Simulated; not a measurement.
# Infrared lines of NaLaS₂

NaLaS₂ (space group P4̄m2, No. 115), with a = 5.009 Å and c = 3.953 Å. The modes were computed with PBEsol by linear response (a plane-wave cutoff of 420 eV and 6 × 6 × 8 k-points), at the computed lattice constants. Each line is drawn with a width of 12 cm⁻¹, chosen for the plot; the lines are those of transverse modes, and the longitudinal ones of polar modes lie higher.

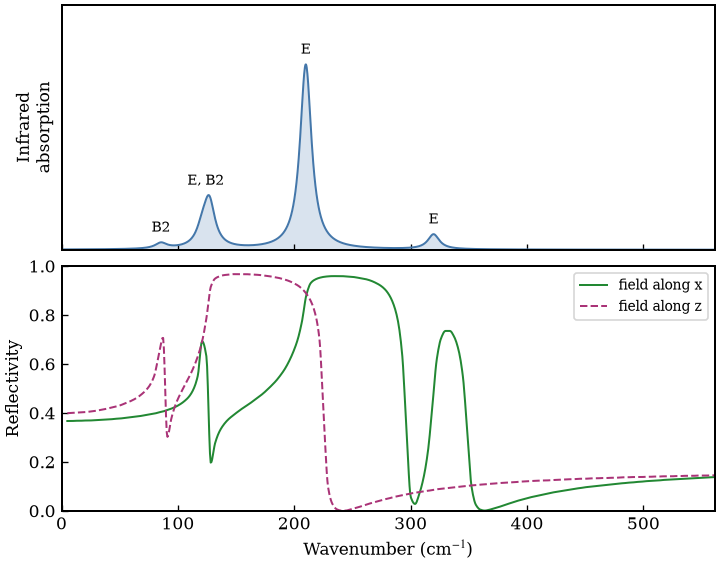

Of the 12 modes at the zone centre three are acoustic. The other 9 lie at six frequencies. In the infrared spectrum the E mode at 209.9 cm⁻¹ stands out. With the field along x more than 80 % of the light is reflected from about 210 to 290 cm⁻¹: the reststrahlen band. The reflectivity treats each mode as an oscillator whose damping is assumed to be 2 % of its frequency.

| frequency (cm⁻¹) | modes | symmetry | infrared (strongest = 100) |
| --- | --- | --- | --- |
| 85.5 | 1 | B2 | 3.1 |
| 121.0 | 2 | E | 7.8 |
| 126.9 | 1 | B2 | 25 |
| 146.5 | 1 | A1 | 0 |
| 209.9 | 2 | E | 100 |
| 319.7 | 2 | E | 8.1 |

This is a hypothetical crystal: its structure was drawn up for calculations, not measured.

Cost of the run (DFPT phonons, PBEsol, NaLaS2, 4 atoms, k-mesh 6×6×8, cutoff 420 eV): 2.5 min of wall time on 2 threads of Arm Neoverse V2, shared host.
